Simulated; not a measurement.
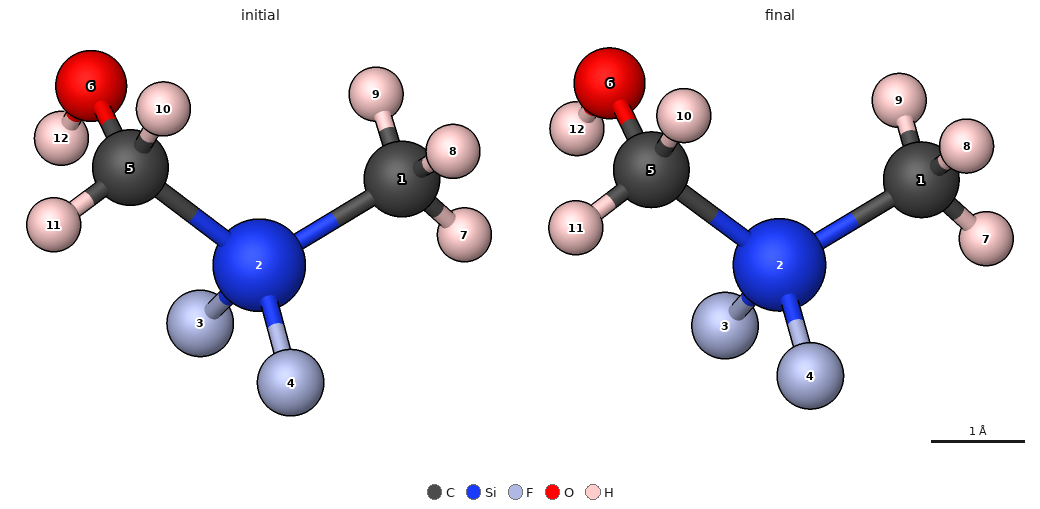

The structure of C2H6F2OSi before (left) and after (right) a relaxation, at one scale.

Style: ball-and-stick. Shown at a tilt.

The start comes from PBE-D4/def2-SVP.

Method: RKS PBE0-D4/def2-TZVP. Settings: force threshold 0.005 eV/Å; at most 150 steps.

### Summarise the run.

The atom that moves furthest after the best rigid fit is H12 (0.12 Å). Largest moves by element: H 0.12 Å, F 0.07 Å, O 0.07 Å, C 0.03 Å, Si 0.02 Å. Near-neighbour distances that change, for instance: Si2–F3 1.645 → 1.600 Å, Si2–F4 1.637 → 1.594 Å, C5–H11 1.118 → 1.099 Å, C1–Si2 1.857 → 1.840 Å. Among the angles between lasting bonds that change: Si2–C5–O6 107.3° → 109.8°, F4–Si2–C5 111.8° → 109.7°. Over 7 accepted moves (8 points after the start) the energy falls by 2.50 kcal/mol. Largest force component: 1.2 eV/Å at the start, 0.0045 eV/Å at the end. The line search rejected the trial step at point 5 of the run, counted from 0. The run took of the order of 80 core-seconds on a shared host.
